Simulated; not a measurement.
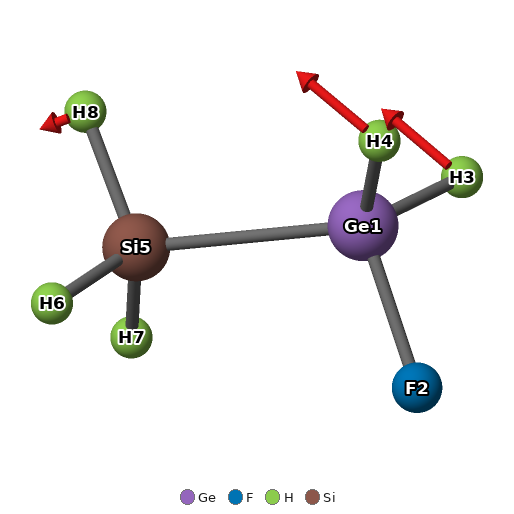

The arrows show one normal mode. Harmonic vibrations computed with RKS PBE0-D4/def2-TZVP at a stationary point of the same level.

What kind of motion is it?

Mostly angle bending.

Estimate its harmonic wavenumber.

771 cm⁻¹; it is mode 9 of 18 counted from the lowest.

The PBE0-D4/def2-TZVP vibrational analysis behind this (8 atoms in its input) took 64 s (wall time) on one NVIDIA H100 GPU, with 2 threads (processor not recorded). The GPU was shared, and the program was a development build.
